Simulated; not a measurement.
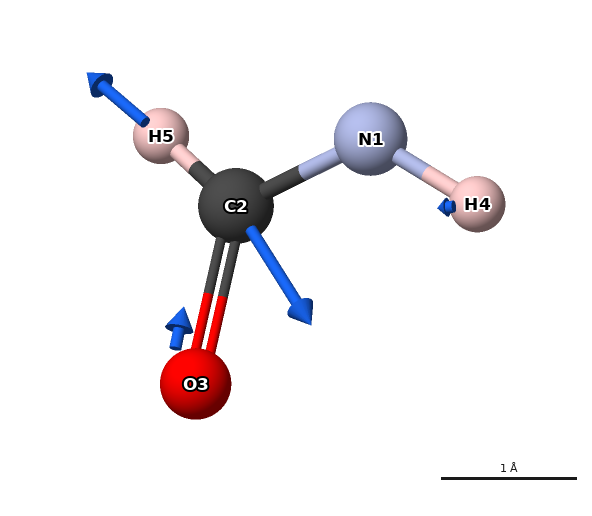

Arrows show the forces on the atoms, 0.08 Å of arrow for 1 eV/Å; forces under a tenth of the largest aren't drawn. Charge 0, doublet. Level of theory: B97M-V/def2-TZVPP.

Question: On which atom is the force largest, and how large is it?

Answer: On C2: 12.68 eV/Å.

Question: Along which bond is the force strongest?

Answer: C2–H5, now 0.925 Å: the forces push its atoms apart, so a first step downhill lengthens it.

List the force components in the frame of the picture (x right, y up, z towards the viewer), in eV/Å.

```tsv
atom	Fx	Fy	Fz
N1	0.61	0.45	−0.22
C2	5.60	−8.90	7.08
O3	0.80	3.95	−1.26
H4	−1.56	−0.16	−0.63
H5	−5.45	4.65	−4.97
```

Cost: the B97M-V/def2-TZVPP run behind this (5 atoms in its input) took 4.7 s of wall time on 4 threads (processor not recorded). The program was a development build.
